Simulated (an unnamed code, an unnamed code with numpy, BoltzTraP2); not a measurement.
## RbZnCl3 (invented, perovskite type): Seebeck coefficient, 300 K against p-type doping, fitted and tested on a withheld row

System: RbZnCl3 (invented, perovskite type), 1 Rb, 1 Zn and 3 Cl in the cell, space group Pm-3m. Cell as run: a = 4.898, b = 4.898, c = 4.898 Å, angles 90.0, 90.0, 90.0°, 5 atoms. From the study “Band extrema and thermoelectric coefficients of RbZnCl3 (invented, perovskite type)”.

Method: DFT PBEsol, scalar-relativistic, plane waves, PAW (unnamed code). Settings shared by all rows: cutoff 420 eV. The valence top is 3-fold degenerate, so holes have several branches whose masses depend on direction. Spin–orbit coupling, left out here, would split a branch off, which lowers the hole density of states and the p-type Seebeck coefficient. Semilocal functionals usually give gaps that are too small, and light masses that are too light along with them. Spin–orbit coupling is left out, which can shift and split bands of the heavier elements. The structure was built on a prototype and is not known to exist; its stability against other structures was not tested.

Boltzmann transport in rigid bands with a constant relaxation time, without phonon drag. Mean of the diagonal.

Computed values, one withheld:

| p-type doping (cm⁻³) | Seebeck coefficient, 300 K (μV/K) |
| --- | --- |
| 1.000e17 | ? |
| 1.000e18 | 780.1 |
| 3.000e18 | 685.4 |
| 1.000e19 | 581.8 |
| 3.000e19 | 487.5 |
| 1.000e20 | 385.0 |
| 3.000e20 | 293.6 |
| 1.000e21 | 198.1 |

What Seebeck coefficient, 300 K should the row at p-type doping = 1.000e17 cm⁻³ hold? Fit a suitable law to the other rows.

**Law.** For a non-degenerate semiconductor the Seebeck coefficient moves by (k/e) ln 10 = 198 μV/K for each decade of carriers, a straight line in log10 n. Only rows with |S| over 200 μV/K (a picked bound, near the onset of degeneracy) and past any maximum of |S| are used. In symbols, S = c0 + c1 log10 n, with Seebeck coefficient, 300 K in μV/K.

**Fit.** Least squares on 6 rows: the means are 19.2385 for log10 n and 535.567 for the value; the sums about the means are Sxx = 4.34129 and Sxy = -853.775. So c1 = Sxy/Sxx = -196.664 and c0 = 535.567 − c1 × 19.2385 = 4319.08.

| p-type doping (cm⁻³) | log10 n | computed | fit | computed − fit |
| --- | --- | --- | --- | --- |
| 1.000e18 | 18 | 780.1 | 779.13 | 0.97 |
| 3.000e18 | 18.477 | 685.4 | 685.32 | 0.08 |
| 1.000e19 | 19 | 581.8 | 582.46 | -0.66 |
| 3.000e19 | 19.477 | 487.5 | 488.66 | -1.16 |
| 1.000e20 | 20 | 385.0 | 385.80 | -0.80 |
| 3.000e20 | 20.477 | 293.6 | 291.99 | 1.61 |

The slope is -197 μV/K a decade, 99 % of the non-degenerate 198.

**Prediction.** At p-type doping = 1.000e17 cm⁻³, log10 n = 17, so the law predicts 975.79 μV/K. The computed value is 978.5 μV/K, 2.71 above the prediction (0.3 % of it). The row lies beyond the fitted rows, so this is an extrapolation. The miss is 2.7 times the rms residual of the fit, 1.00.

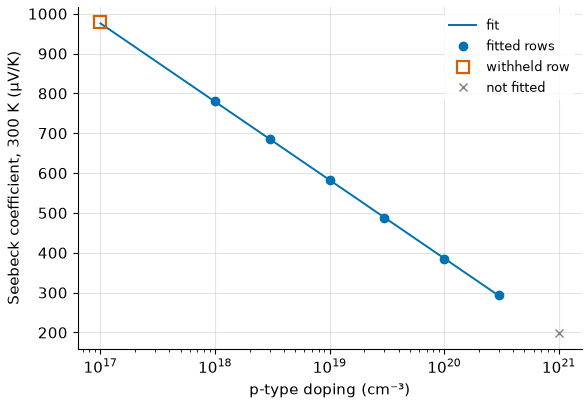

The rows, the fitted law and the withheld row.

Wall times in the study that this comes from, which may hold more runs than are used here (unnamed code, PBEsol, RbZnCl3, 5 atoms, cutoff 420 eV), all on 4 threads of Intel Xeon Platinum 8259CL at 2.50GHz (Skylake/Cascade Lake), shared host:

| run | k-mesh | dense mesh | runs | wall time |
| --- | --- | --- | --- | --- |
| SCF | 4×4×4 | – | 1 | 5.3 s |
| cell relaxation | 6×6×6 | – | 4 | 3.9 to 10 s each |
| SCF, dense-mesh levels and bands, from a saved state | 6×6×6 | 10×10×10 | 1 | 5.3 s |
| SCF and states at listed k-points, from a saved state | 6×6×6 | – | 1 | 6.5 s |

[Hosts, paths, dates, database ids (printed as entryN), source tags and the programs' standing remarks are cut or masked in the printed files.]
